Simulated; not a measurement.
# InBi2P (slab): what the fields show

```cif
data_structure
_symmetry_space_group_name_H-M 'P 1'
_symmetry_Int_Tables_number 1
_cell_length_a 4.2412
_cell_length_b 4.2412
_cell_length_c 19.7516
_cell_angle_alpha 90.000
_cell_angle_beta 90.000
_cell_angle_gamma 120.000
_cell_volume 307.69
loop_
_atom_site_label
_atom_site_type_symbol
_atom_site_fract_x
_atom_site_fract_y
_atom_site_fract_z
_atom_site_occupancy
In1 In 0.33333 0.66667 0.25336 1
P1 P 0.66667 0.33333 0.22783 1
Bi1 Bi 0.77778 0.22222 0.55953 1
Bi2 Bi 0.11111 0.88889 0.47106 1
```

A point of a scan over the structure, not its minimum; PAW files of the earlier set (soft_1).

These are results of an electronic-structure code, DFT PBE+D3(BJ), scalar-relativistic, plane waves, PAW, not measurements.

The density is the valence pseudo-density of a PAW calculation; it isn't the true density close to the nuclei.

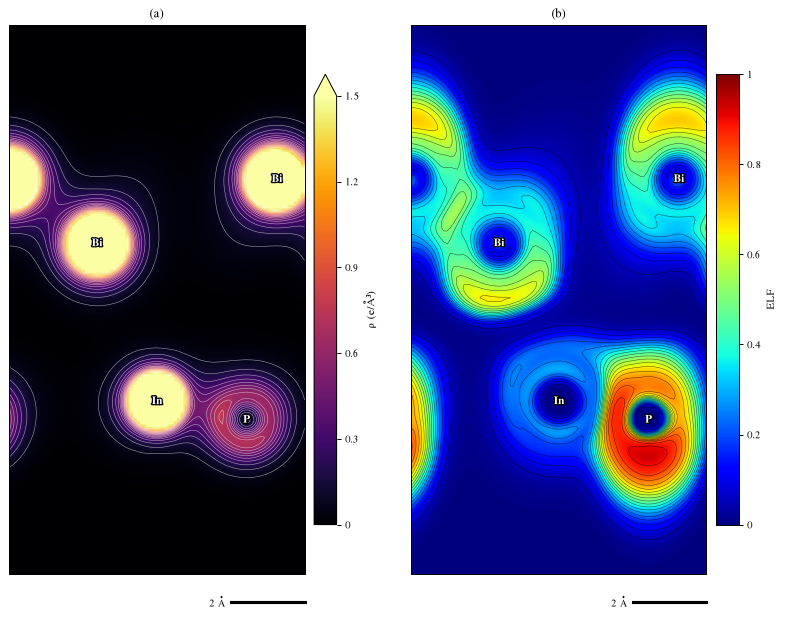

Figure 1. (a) valence pseudo-density; (b) ELF on the (110) plane of the calculation cell, a cut from vacuum to vacuum.

**Read the bonding off the picture.**

- The section cuts through In, P and Bi sites.
- In–P (2.50 Å): ρ is about 0.48 e/Å³ halfway; the ELF peaks at about 0.85 in the valence shell of P, 0.8 Å from its nucleus, and is about 0.55 at the midpoint.
- The density dies away to nearly zero in the vacuum.
- The ELF also peaks beside P, away from the bonds: lone-pair regions.

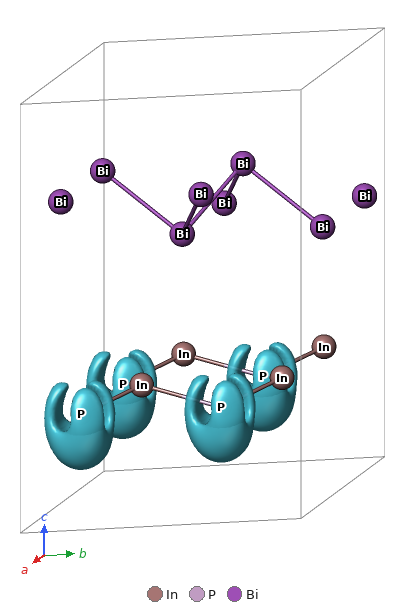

Figure 2. Isosurface of the electron localisation function at 0.8 (cyan), seen slightly off an axis. Core shells and regions of very low density are left out. Sticks mark near contacts.

**Where are the electrons localised?**

The ELF exceeds this value in one region wrapped around P (its valence shell), counted in one cell of 4 atoms. Counts are for one cell; the picture repeats the cell along the surface. Along the contacts the grid gives the following. Bi–Bi (3.01 Å): the ELF reaches about 0.55 near the midpoint.

Run time: the PBE+D3(BJ) single point behind this (4 atoms in its input) took 30 s on one thread of Arm Neoverse V2, with a peak memory of 0.51 GiB. Command: `dft run input.yaml --threads 1 --pin off --max-ram 3072MiB --backend cpu --events-out ev --progress --plain --runs-dir out`. The host was shared with other jobs. The program was a development build.
